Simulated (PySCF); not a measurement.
# C4H12Sn: NMR shieldings

Wanted: NMR shieldings for C4H12Sn (`[CH3][Sn]([CH3])([CH3])[CH3]`).

Programs: PySCF 2.14.0, with routines of our own; each step states its level. All values are computed. Atoms count from 0.

### 1 The starting structure

17 atoms, charge 0, multiplicity 1; geometry from: GFN2-xTB.

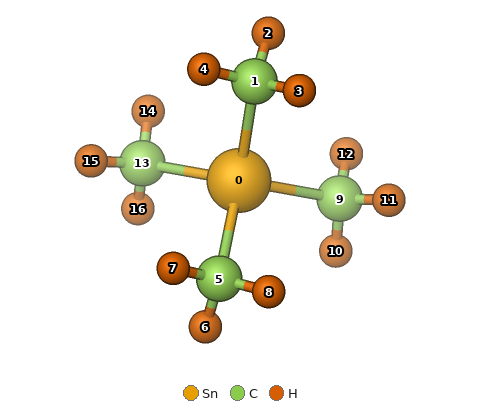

The starting geometry (tin amber, carbon green, hydrogen orange); sticks join atoms by distance alone.

### 2 NMR shieldings: PBE0/pcJ-1 Sn:dyall-v2z, spin–orbit

Job settings and geometry (Å):

```
{"job": {"xc": "PBE0", "basis": {"default": "pcJ-1", "Sn": "dyall-v2z"}, "rel": "so", "kind": "hnmr"}, "charge": 0, "multiplicity": 1}
Sn     0.000160     0.000310     0.000200
C     -0.001090    -0.015540     2.194810
H     -1.014220     0.055430     2.572980
H      0.567870     0.822720     2.579390
H      0.441110    -0.931170     2.569370
C      2.067510     0.005090    -0.731440
H      2.086900    -0.096750    -1.810280
H      2.625000    -0.817210    -0.298520
H      2.561250     0.932550    -0.465020
C     -1.033540     1.797610    -0.718940
H     -0.935450     1.887160    -1.794670
H     -0.612700     2.685510    -0.261440
H     -2.088270     1.752920    -0.473460
C     -1.031880    -1.788190    -0.744120
H     -2.016230    -1.869360    -0.298390
H     -0.470210    -2.682370    -0.499720
H     -1.146210    -1.738690    -1.820760
```

Level: PBE0/pcJ-1 Sn:dyall-v2z GIAO NMR shielding, X2C with spin-orbit coupling, screened-nuclear two-electron part, Gaussian nuclei, gas phase.

Run with:

```sh
OMP_NUM_THREADS=1 python heavy_run.py task.json out
```

This one command runs all jobs of the session in turn.

The log of the run:

```text
spin-free SCF
coarse grid: 58416 points
cycle   1  E = -6335.6799362115  dE = -3.605e-01  |g| = 5.885e-01  |ddm| = 3.142e+00
cycle   2  E = -6335.6555412762  dE =  2.439e-02  |g| = 6.538e-01  |ddm| = 9.292e-01
cycle   3  E = -6335.7634604603  dE = -1.079e-01  |g| = 5.458e-02  |ddm| = 5.175e-01
cycle   4  E = -6335.7636239935  dE = -1.635e-04  |g| = 3.567e-02  |ddm| = 5.108e-02
cycle   5  E = -6335.7637236000  dE = -9.961e-05  |g| = 9.306e-04  |ddm| = 1.915e-02
cycle   6  E = -6335.7637237721  dE = -1.721e-07  |g| = 3.987e-04  |ddm| = 1.693e-03
final grid: 123344 points
cycle   7  E = -6335.7643685147  dE = -2.801e-06  |g| = 3.007e-03  |ddm| = 1.373e-03
cycle   8  E = -6335.7643685038  dE =  1.086e-08  |g| = 6.738e-04  |ddm| = 9.017e-04
cycle   9  E = -6335.7643685020  dE =  1.757e-09  |g| = 7.275e-04  |ddm| = 9.122e-04
cycle  10  E = -6335.7643685475  dE = -4.547e-08  |g| = 2.449e-05  |ddm| = 4.266e-04
cycle  11  E = -6335.7643685477  dE = -1.555e-10  |g| = 5.131e-06  |ddm| = 2.743e-05
converged SCF energy = -6335.7643685477
two-component SCF
cycle   1  E = -6335.1163846244  dE = -6.335e+03  |FDS-SDF| = 9.771e+01
cycle   2  E = -6336.6000417927  dE = -1.484e+00  |FDS-SDF| = 3.261e-01
cycle   3  E = -6336.6005100326  dE = -4.682e-04  |FDS-SDF| = 1.099e-02
cycle   4  E = -6336.6005151207  dE = -5.088e-06  |FDS-SDF| = 6.415e-03
cycle   5  E = -6336.6005166905  dE = -1.570e-06  |FDS-SDF| = 1.363e-03
cycle   6  E = -6336.6005168715  dE = -1.810e-07  |FDS-SDF| = 2.990e-04
cycle   7  E = -6336.6005168882  dE = -1.672e-08  |FDS-SDF| = 6.411e-05
converged, E = -6336.6005168882

Field gradients (au) and densities at the nuclei (bohr^-3)
atom        Vxx        Vyy        Vzz        centre      nuclear mean
  0 Sn     0.0029     0.0092    -0.0121     188486.535     183406.488
  1 C     -0.0130    -0.0133     0.0263        125.730        125.728
  2 H     -0.1580    -0.1645     0.3226          0.476          0.476
  3 H     -0.1581    -0.1646     0.3227          0.476          0.476
  4 H     -0.1581    -0.1647     0.3228          0.476          0.476
  5 C     -0.0126    -0.0128     0.0253        125.730        125.727
  6 H     -0.1579    -0.1645     0.3224          0.476          0.476
  7 H     -0.1580    -0.1646     0.3226          0.476          0.476
  8 H     -0.1578    -0.1643     0.3221          0.476          0.476
  9 C     -0.0132    -0.0133     0.0265        125.730        125.727
 10 H     -0.1579    -0.1644     0.3223          0.476          0.476
 11 H     -0.1579    -0.1644     0.3223          0.476          0.476
 12 H     -0.1579    -0.1644     0.3223          0.476          0.476
 13 C     -0.0131    -0.0133     0.0263        125.730        125.728
 14 H     -0.1582    -0.1646     0.3228          0.476          0.476
 15 H     -0.1579    -0.1644     0.3223          0.476          0.476
 16 H     -0.1580    -0.1644     0.3224          0.476          0.476
without picture change
  0 Sn                          -0.0132                    399741.730

Core orbital energies (eV)
atom   shell        mean    spread
  0 Sn 1s       -29053.707   0.000
  0 Sn 2s        -4408.793   0.000
  0 Sn 3s         -860.332   0.000
  0 Sn 4s         -139.676   0.000
  0 Sn 5s          -16.023   0.000
  0 Sn 2p1/2     -4114.876   0.000
  0 Sn 2p3/2     -3884.660   0.000
  0 Sn 3p1/2      -740.753   0.000
  0 Sn 3p3/2      -698.241   0.000
  0 Sn 4p1/2       -99.395   0.000
  0 Sn 4p3/2       -91.724   0.000
  0 Sn 3d3/2      -487.526   0.000
  0 Sn 3d5/2      -478.885   0.000
  0 Sn 4d3/2       -28.377   0.000
  0 Sn 4d5/2       -27.312   0.067

Shielding tensors (ppm)
atom      isotropic    diamagn.    paramagn.     s11        s22        s33       span
  0 Sn     3406.72     4736.45    -1329.73    3406.03    3406.54    3407.59       1.57
  1 C       195.62      251.09      -55.47     193.31     193.48     200.08       6.77
  2 H        31.64       30.97        0.68      25.35      28.63      40.95      15.60
  3 H        31.65       30.97        0.68      25.35      28.63      40.97      15.61
  4 H        31.65       30.97        0.68      25.35      28.62      40.96      15.61
  5 C       195.68      251.13      -55.45     193.32     193.66     200.06       6.75
  6 H        31.64       30.97        0.67      25.33      28.64      40.95      15.62
  7 H        31.65       30.97        0.68      25.34      28.64      40.97      15.64
  8 H        31.64       30.96        0.68      25.32      28.63      40.95      15.63
  9 C       195.65      251.09      -55.43     193.26     193.57     200.13       6.87
 10 H        31.64       30.96        0.68      25.33      28.63      40.95      15.63
 11 H        31.64       30.96        0.68      25.33      28.64      40.96      15.63
 12 H        31.63       30.95        0.68      25.32      28.63      40.95      15.63
 13 C       195.64      251.09      -55.45     193.29     193.50     200.13       6.84
 14 H        31.65       30.97        0.68      25.33      28.65      40.97      15.64
 15 H        31.64       30.96        0.68      25.34      28.63      40.95      15.61
 16 H        31.64       30.96        0.68      25.33      28.64      40.95      15.62
```

Wall time 5.9 min (1 thread of Arm Neoverse V2, shared host); peak memory 2.1 GiB.

From this job:

```csv
quantity,value
energy from spin-orbit coupling,-0.8361 Eh
```

The fields below are evaluated on a grid from the run's orbitals.

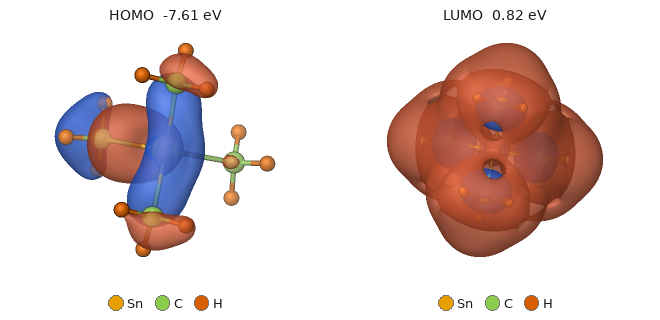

PBE0/dyall-v2z+pcJ-1 orbitals near the gap, drawn at the value that encloses 70 % of each; the two colours are the two signs.

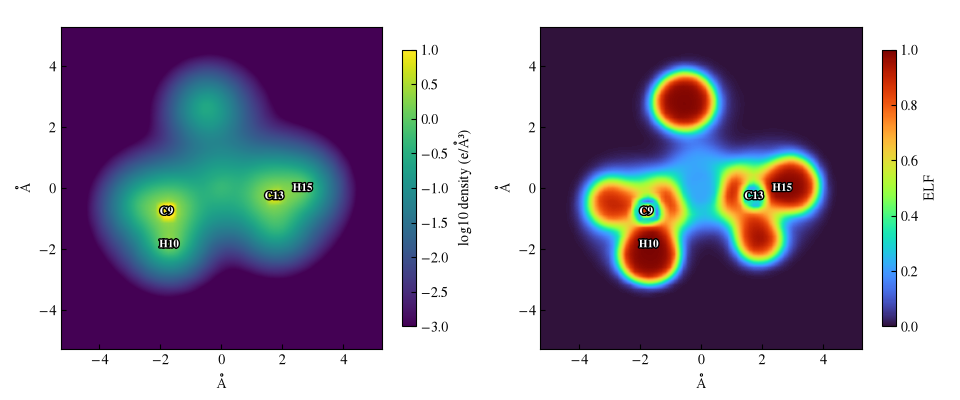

Density (left) and ELF (right) in a plane through or near 4 of the atoms.

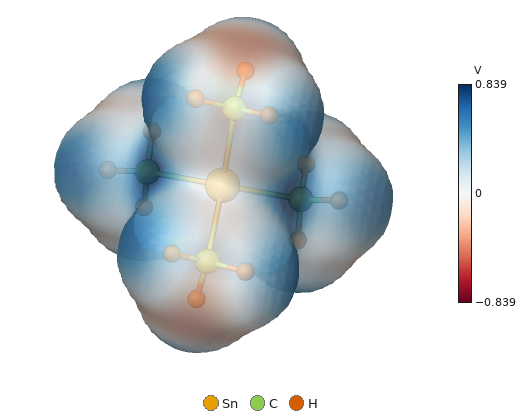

The potential that a unit positive charge feels on the 0.002 e/bohr³ surface, from -0.34 to 0.84 V.

### 3 NMR shieldings: PBE0/pcJ-1 Sn:dyall-v2z, spin–orbit

The job, as its differences from that of step 2:

```diff
@@ -1,2 +1,2 @@
-{"job": {"xc": "PBE0", "basis": {"default": "pcJ-1", "Sn": "dyall-v2z"}, "rel": "so", "kind": "hnmr"}, "charge": 0, "multiplicity": 1}
+{"job": {"xc": "PBE0", "basis": {"default": "pcJ-1", "Sn": "dyall-v2z"}, "rel": "so", "snso": false, "kind": "hnmr"}, "charge": 0, "multiplicity": 1}
 Sn     0.000160     0.000310     0.000200
```

Level: PBE0/pcJ-1 Sn:dyall-v2z GIAO NMR shielding, X2C with spin-orbit coupling, one-electron part alone, Gaussian nuclei, gas phase.

The log of the run:

```text
spin-free SCF
coarse grid: 58416 points
cycle   1  E = -6335.6799362115  dE = -3.605e-01  |g| = 5.885e-01  |ddm| = 3.142e+00
cycle   2  E = -6335.6555412762  dE =  2.439e-02  |g| = 6.538e-01  |ddm| = 9.292e-01
cycle   3  E = -6335.7634604603  dE = -1.079e-01  |g| = 5.458e-02  |ddm| = 5.175e-01
cycle   4  E = -6335.7636239935  dE = -1.635e-04  |g| = 3.567e-02  |ddm| = 5.108e-02
cycle   5  E = -6335.7637236000  dE = -9.961e-05  |g| = 9.306e-04  |ddm| = 1.915e-02
cycle   6  E = -6335.7637237721  dE = -1.721e-07  |g| = 3.987e-04  |ddm| = 1.693e-03
final grid: 123344 points
cycle   7  E = -6335.7643685147  dE = -2.801e-06  |g| = 3.007e-03  |ddm| = 1.373e-03
cycle   8  E = -6335.7643685038  dE =  1.086e-08  |g| = 6.738e-04  |ddm| = 9.017e-04
cycle   9  E = -6335.7643685020  dE =  1.757e-09  |g| = 7.275e-04  |ddm| = 9.122e-04
cycle  10  E = -6335.7643685475  dE = -4.547e-08  |g| = 2.449e-05  |ddm| = 4.266e-04
cycle  11  E = -6335.7643685477  dE = -1.555e-10  |g| = 5.131e-06  |ddm| = 2.743e-05
converged SCF energy = -6335.7643685477
two-component SCF
cycle   1  E = -6335.0591448310  dE = -6.335e+03  |FDS-SDF| = 1.017e+02
cycle   2  E = -6336.6773062525  dE = -1.618e+00  |FDS-SDF| = 3.412e-01
cycle   3  E = -6336.6778378148  dE = -5.316e-04  |FDS-SDF| = 1.207e-02
cycle   4  E = -6336.6778436160  dE = -5.801e-06  |FDS-SDF| = 7.110e-03
cycle   5  E = -6336.6778455165  dE = -1.901e-06  |FDS-SDF| = 1.492e-03
cycle   6  E = -6336.6778457281  dE = -2.117e-07  |FDS-SDF| = 3.258e-04
cycle   7  E = -6336.6778457475  dE = -1.938e-08  |FDS-SDF| = 6.943e-05
converged, E = -6336.6778457475

Field gradients (au) and densities at the nuclei (bohr^-3)
atom        Vxx        Vyy        Vzz        centre      nuclear mean
  0 Sn     0.0029     0.0092    -0.0121     188491.889     183411.855
  1 C     -0.0131    -0.0133     0.0264        125.730        125.728
  2 H     -0.1580    -0.1645     0.3226          0.476          0.476
  3 H     -0.1581    -0.1646     0.3227          0.476          0.476
  4 H     -0.1581    -0.1647     0.3228          0.476          0.476
  5 C     -0.0126    -0.0128     0.0254        125.730        125.727
  6 H     -0.1579    -0.1645     0.3224          0.476          0.476
  7 H     -0.1580    -0.1646     0.3226          0.476          0.476
  8 H     -0.1578    -0.1643     0.3221          0.476          0.476
  9 C     -0.0132    -0.0133     0.0265        125.730        125.727
 10 H     -0.1579    -0.1644     0.3222          0.476          0.476
 11 H     -0.1579    -0.1644     0.3223          0.476          0.476
 12 H     -0.1579    -0.1644     0.3223          0.476          0.476
 13 C     -0.0131    -0.0133     0.0264        125.730        125.728
 14 H     -0.1582    -0.1646     0.3228          0.476          0.476
 15 H     -0.1579    -0.1644     0.3223          0.476          0.476
 16 H     -0.1580    -0.1644     0.3224          0.476          0.476
without picture change
  0 Sn                          -0.0132                    399740.573

Core orbital energies (eV)
atom   shell        mean    spread
  0 Sn 1s       -29053.580   0.000
  0 Sn 2s        -4408.760   0.000
  0 Sn 3s         -860.324   0.000
  0 Sn 4s         -139.675   0.000
  0 Sn 5s          -16.023   0.000
  0 Sn 2p1/2     -4121.663   0.000
  0 Sn 2p3/2     -3881.611   0.000
  0 Sn 3p1/2      -741.998   0.000
  0 Sn 3p3/2      -697.679   0.000
  0 Sn 4p1/2       -99.624   0.000
  0 Sn 4p3/2       -91.622   0.000
  0 Sn 3d3/2      -488.833   0.000
  0 Sn 3d5/2      -478.027   0.000
  0 Sn 4d3/2       -28.539   0.000
  0 Sn 4d5/2       -27.207   0.067

Shielding tensors (ppm)
atom      isotropic    diamagn.    paramagn.     s11        s22        s33       span
  0 Sn     3405.81     4737.02    -1331.21    3405.12    3405.64    3406.68       1.56
  1 C       195.59      251.10      -55.51     193.30     193.46     200.00       6.71
  2 H        31.63       30.96        0.67      25.33      28.62      40.95      15.62
  3 H        31.64       30.96        0.68      25.33      28.63      40.96      15.63
  4 H        31.64       30.96        0.67      25.33      28.61      40.96      15.63
  5 C       195.64      251.13      -55.49     193.30     193.65     199.99       6.69
  6 H        31.63       30.96        0.67      25.31      28.63      40.95      15.64
  7 H        31.64       30.96        0.67      25.31      28.63      40.97      15.66
  8 H        31.63       30.95        0.67      25.30      28.63      40.95      15.65
  9 C       195.62      251.09      -55.47     193.24     193.55     200.06       6.82
 10 H        31.63       30.95        0.68      25.30      28.63      40.95      15.65
 11 H        31.63       30.96        0.68      25.31      28.64      40.96      15.65
 12 H        31.62       30.95        0.67      25.30      28.63      40.95      15.65
 13 C       195.60      251.09      -55.49     193.27     193.48     200.05       6.78
 14 H        31.64       30.96        0.68      25.31      28.64      40.97      15.65
 15 H        31.63       30.95        0.67      25.32      28.62      40.94      15.63
 16 H        31.63       30.96        0.67      25.31      28.63      40.95      15.64
```

Wall time 5.6 min (1 thread of Arm Neoverse V2, shared host); peak memory 2.1 GiB.

In short:

```csv
quantity,value
energy from spin-orbit coupling,-0.9135 Eh
```

### 4 NMR shieldings: PBE0/pcJ-1 Sn:dyall-v2z, spin-free

The job, as its differences from that of step 3:

```diff
@@ -1,2 +1,2 @@
-{"job": {"xc": "PBE0", "basis": {"default": "pcJ-1", "Sn": "dyall-v2z"}, "rel": "so", "snso": false, "kind": "hnmr"}, "charge": 0, "multiplicity": 1}
+{"job": {"xc": "PBE0", "basis": {"default": "pcJ-1", "Sn": "dyall-v2z"}, "rel": "sf", "kind": "hnmr"}, "charge": 0, "multiplicity": 1}
 Sn     0.000160     0.000310     0.000200
```

Method: PBE0/pcJ-1 Sn:dyall-v2z GIAO NMR shielding, spin-free X2C, Gaussian nuclei, gas phase.

The log of the run:

```text
spin-free SCF
coarse grid: 58416 points
cycle   1  E = -6335.6799362115  dE = -3.605e-01  |g| = 5.885e-01  |ddm| = 3.142e+00
cycle   2  E = -6335.6555412762  dE =  2.439e-02  |g| = 6.538e-01  |ddm| = 9.292e-01
cycle   3  E = -6335.7634604603  dE = -1.079e-01  |g| = 5.458e-02  |ddm| = 5.175e-01
cycle   4  E = -6335.7636239935  dE = -1.635e-04  |g| = 3.567e-02  |ddm| = 5.108e-02
cycle   5  E = -6335.7637236000  dE = -9.961e-05  |g| = 9.306e-04  |ddm| = 1.915e-02
cycle   6  E = -6335.7637237721  dE = -1.721e-07  |g| = 3.987e-04  |ddm| = 1.693e-03
final grid: 123344 points
cycle   7  E = -6335.7643685147  dE = -2.801e-06  |g| = 3.007e-03  |ddm| = 1.373e-03
cycle   8  E = -6335.7643685038  dE =  1.086e-08  |g| = 6.738e-04  |ddm| = 9.017e-04
cycle   9  E = -6335.7643685020  dE =  1.757e-09  |g| = 7.275e-04  |ddm| = 9.122e-04
cycle  10  E = -6335.7643685475  dE = -4.547e-08  |g| = 2.449e-05  |ddm| = 4.266e-04
cycle  11  E = -6335.7643685477  dE = -1.555e-10  |g| = 5.131e-06  |ddm| = 2.743e-05
converged SCF energy = -6335.7643685477
check of the scalar solution
cycle   1  E = -6335.7643685477  dE = -6.336e+03  |FDS-SDF| = 5.131e-06
cycle   2  E = -6335.7643685476  dE =  1.564e-10  |FDS-SDF| = 5.970e-06
converged, E = -6335.7643685476

Field gradients (au) and densities at the nuclei (bohr^-3)
atom        Vxx        Vyy        Vzz        centre      nuclear mean
  0 Sn     0.0029     0.0092    -0.0121     188374.041     183293.900
  1 C     -0.0128    -0.0131     0.0258        125.730        125.727
  2 H     -0.1580    -0.1645     0.3226          0.476          0.476
  3 H     -0.1581    -0.1646     0.3227          0.476          0.476
  4 H     -0.1581    -0.1647     0.3228          0.476          0.476
  5 C     -0.0123    -0.0125     0.0248        125.729        125.727
  6 H     -0.1579    -0.1645     0.3224          0.476          0.476
  7 H     -0.1580    -0.1646     0.3226          0.476          0.476
  8 H     -0.1578    -0.1644     0.3222          0.476          0.476
  9 C     -0.0129    -0.0131     0.0260        125.730        125.727
 10 H     -0.1579    -0.1644     0.3223          0.476          0.476
 11 H     -0.1579    -0.1644     0.3223          0.476          0.476
 12 H     -0.1579    -0.1644     0.3224          0.476          0.476
 13 C     -0.0128    -0.0130     0.0258        125.730        125.727
 14 H     -0.1582    -0.1647     0.3228          0.476          0.476
 15 H     -0.1579    -0.1644     0.3224          0.476          0.476
 16 H     -0.1580    -0.1645     0.3224          0.476          0.476
without picture change
  0 Sn                          -0.0132                    399754.212

Core orbital energies (eV)
atom   shell        mean    spread
  0 Sn 1s       -29055.022   0.000
  0 Sn 2s        -4409.086   0.000
  0 Sn 3s         -860.414   0.000
  0 Sn 4s         -139.696   0.000
  0 Sn 5s          -16.026   0.000
  0 Sn 2p        -3958.631   0.000
  0 Sn 3p         -711.939   0.000
  0 Sn 4p          -94.192   0.001
  0 Sn 3d         -482.375   0.000
  0 Sn 4d          -27.743   0.105

Shielding tensors (ppm)
atom      isotropic    diamagn.    paramagn.     s11        s22        s33       span
  0 Sn     2574.32     5139.92    -2565.60    2573.69    2574.01    2575.27       1.58
  1 C       192.94      252.00      -59.07     189.68     189.83     199.30       9.62
  2 H        31.80       30.96        0.84      25.71      28.74      40.96      15.25
  3 H        31.81       30.96        0.85      25.71      28.75      40.97      15.27
  4 H        31.81       30.96        0.85      25.71      28.74      40.97      15.26
  5 C       193.00      252.04      -59.03     189.68     190.03     199.29       9.60
  6 H        31.80       30.96        0.84      25.69      28.75      40.96      15.26
  7 H        31.81       30.96        0.84      25.70      28.75      40.98      15.28
  8 H        31.80       30.95        0.84      25.68      28.75      40.96      15.28
  9 C       192.97      252.00      -59.03     189.63     189.92     199.37       9.74
 10 H        31.80       30.95        0.85      25.69      28.74      40.96      15.27
 11 H        31.80       30.95        0.85      25.69      28.75      40.96      15.27
 12 H        31.79       30.95        0.85      25.68      28.74      40.96      15.27
 13 C       192.95      252.00      -59.05     189.64     189.86     199.36       9.72
 14 H        31.81       30.96        0.85      25.69      28.76      40.98      15.28
 15 H        31.80       30.95        0.85      25.70      28.74      40.95      15.25
 16 H        31.80       30.96        0.84      25.69      28.75      40.96      15.26
```

Wall time 1.9 min (1 thread of Arm Neoverse V2, shared host); peak memory 1.6 GiB.

### 5 Shieldings side by side

```csv
run,Sn0,C13,C1,C9,C5,H12,H15,time
"step 2, PBE0/pcJ-1 Sn:dyall-v2z, spin–orbit",3406.7,195.6,195.6,195.7,195.7,31.6,31.6,5.9 min
"step 3, PBE0/pcJ-1 Sn:dyall-v2z, spin–orbit (one-electron part alone)",3405.8,195.6,195.6,195.6,195.6,31.6,31.6,5.6 min
"step 4, PBE0/pcJ-1 Sn:dyall-v2z, spin-free",2574.3,192.9,192.9,193.0,193.0,31.8,31.8,1.9 min
```

### 6 Results

| quantity | value |
| --- | --- |
| energy from spin-orbit coupling (step 2, PBE0/pcJ-1 Sn:dyall-v2z, spin–orbit) | -0.8361 Eh |
| shieldings (step 2, PBE0/pcJ-1 Sn:dyall-v2z, spin–orbit) | Sn0 3406.7, C1 195.6, C5 195.7, C9 195.7, C13 195.6 ppm |
| surface potential, least and greatest | -0.34 V and 0.84 V |
| energy from spin-orbit coupling (step 3, PBE0/pcJ-1 Sn:dyall-v2z, spin–orbit (one-electron part alone)) | -0.9135 Eh |
| shieldings (step 3, PBE0/pcJ-1 Sn:dyall-v2z, spin–orbit (one-electron part alone)) | Sn0 3405.8, C1 195.6, C5 195.6, C9 195.6, C13 195.6 ppm |
| shieldings (step 4, PBE0/pcJ-1 Sn:dyall-v2z, spin-free) | Sn0 2574.3, C1 192.9, C5 193.0, C9 193.0, C13 192.9 ppm |

In words: Sn0 moves most between the runs, by 832 ppm; the labels say what changes from run to run. The geometry comes from tight binding, which is rough for metal atoms, and these values hang on it.
